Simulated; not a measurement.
# BiN (model cell, started as zinc blende), mode at q = (0, -0.5, -0.5) of 107.0i cm⁻¹, pattern of space group no. 20: energy from the parent against largest atomic shift, fitted and tested on a withheld row

System: BiN (model cell, started as zinc blende), mode at q = (0, -0.5, -0.5) of 107.0i cm⁻¹, pattern of space group no. 20, 2 Bi and 2 N in the cell. Cell as run: a = 3.875, b = 3.875, c = 5.480 Å, angles 90.0, 90.0, 90.0°, 4 atoms. From the study “BiN (model cell, started as zinc blende): following an unstable mode”.

Method: DFT PBEsol, scalar-relativistic, plane waves, PAW. Settings shared by all rows: cutoff 420 eV, Methfessel-Paxton occupations, smearing width 0.2 eV. Each path keeps the symmetry of its pattern, so a lower phase may lie along a pattern not tried. Spin-orbit coupling is left out, which can matter for the heavy elements here. A phonon run warned that its eigensolver left some bands unconverged in a pass. The starting cell was built on a prototype and not taken from a measurement, so the phase need not exist.

Computed values, one withheld:

| largest atomic shift (Å) | energy from the parent (meV/atom) |
| --- | --- |
| 0 | 0.00 |
| 0.04 | -0.13 |
| 0.08 | ? |
| 0.14 | -2.13 |
| 0.22 | -3.96 |
| 0.32 | -3.12 |
| 0.45 | 7.95 |

Fit the rows given and predict the energy from the parent at largest atomic shift = 0.08 Å.

**Law.** Measured from the parent, where it is zero, the energy is expanded in even powers of the amplitude, as for a mode whose two signs are alike. In symbols, E = c2 u² + c4 u⁴ + c6 u⁶, with energy from the parent in meV/atom.

**Fit.** Least squares on 5 rows gives c2 = -133.496, c4 = 1160.32 and c6 = -1516.98.

| largest atomic shift (Å) | computed | fit | computed − fit |
| --- | --- | --- | --- |
| 0.04 | -0.13 | -0.211 | 0.081 |
| 0.14 | -2.13 | -2.182 | 0.052 |
| 0.22 | -3.96 | -3.915 | -0.045 |
| 0.32 | -3.12 | -3.132 | 0.012 |
| 0.45 | 7.95 | 7.951 | -0.001 |

The quadratic term is negative, so the parent is unstable along this mode; the fit's minimum lies at u = 0.257 Å, 4.19 meV/atom down.

**Prediction.** At largest atomic shift = 0.08 Å the law predicts -0.807 meV/atom. The computed value is -0.66 meV/atom, 0.147 above the prediction. The row lies between fitted rows, so this is an interpolation. The miss is 3.1 times the rms residual of the fit, 0.048.

So the prediction fails: the law follows the fitted rows but not this one.

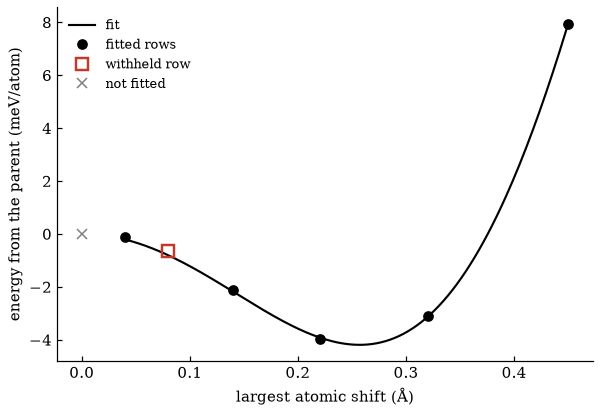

The rows, the fitted law and the withheld row.

Wall times in the study that this comes from, which may hold more runs than are used here (PBEsol, BiN, cutoff 420 eV), all on 4 threads of Arm Neoverse V1, shared host:

| run | atoms | k-mesh | q-mesh | runs | wall time |
| --- | --- | --- | --- | --- | --- |
| SCF | 2 | 6×6×6 | – | 1 | 1.1 s |
| cell relaxation | 2 | 14×14×14 | – | 1 | 12 s |
| cell relaxation | 2 | 16×16×16 | – | 1 | 10 s |
| DFPT phonons | 2 | 16×16×16 | – | 1 | 19 s |
| DFPT phonons | 2 | 16×16×16 | 4×4×4 | 1 | 8.8 min |
| SCF | 4 | 12×12×8 | – | 14 | 5.9 to 12 s each |
| cell relaxation | 4 | 12×12×8 | – | 1 | 8.4 min |
| cell relaxation | 4 | 8×8×6 | – | 1 | 28 s |
| DFPT phonons | 4 | 8×8×6 | – | 1 | 35 s |

[Hosts, paths, dates, database ids (printed as entryN), source tags and the programs' standing remarks are cut or masked in the printed files.]
